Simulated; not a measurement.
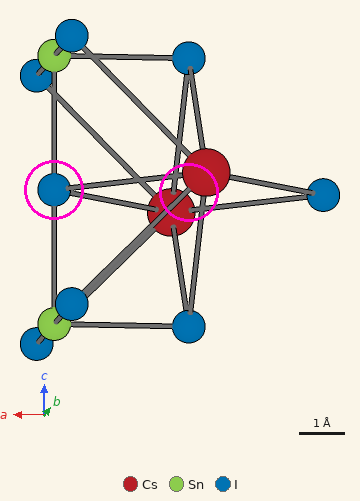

Perfect CsSnI$_{3}$. The picture is a ball-and-stick view of the atoms within 4.8 Å of one point, seen from a free direction.

Level of theory: DFT, PBEsol, PAW, plane waves. Set-up: plane-wave cutoff 420 eV; k-point mesh 1 × 1 × 1; mesh shifted by (0.25, 0.25, 0.25); collinear spin. Fermi-Dirac smearing of 0.01 eV. The axes drawn are those of the host's conventional cell.

An iodine atom is replaced by hydrogen and an extra iodine atom is put between the host's atoms (an interstitial), the two sites 3.1 Å apart at the ringed places, in charge state 0. The supercell has 40 sites, and the atoms are relaxed at the host's cell.

**Predict the relaxed surroundings of the defect.**

In the host the I atom has 2 Sn at 3.08 Å; the H atom ends with 1 Sn at 1.88 Å, 1 I at 2.10 Å. The I atom starts at a place that has, in the undisturbed host, about 4 I at 3.07 to 3.08 Å, 2 Cs at 3.08 Å around it and ends with 1 H at 2.10 Å. Of the host's atoms, an iodine atom moves furthest from its site, by 0.89 Å. The H atom itself moves about 1.40 Å from where it was put, the exact value depending on how a shift of the host is counted. The I atom itself moves about 1.62 Å from where it was put, the exact value depending on how a shift of the host is counted. The cell's net moment is 1.00 μB.

The relaxed defect, seen from the same direction:

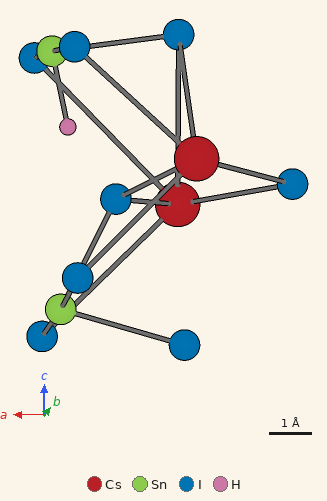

Cost: the PBEsol relaxation behind this (41 atoms in its input) needed 2.8 min (wall time) on one NVIDIA H100 GPU, with 5 threads of AMD EPYC 7R13. Launch command: `dft run in.yaml --threads 5 --pin off --max-ram 61750MiB --runs-dir r --events-out ev --progress --plain --backend cuda --devices 0, --max-vram 37GiB`. The machine was shared, so the time is rough. The program was a development build.
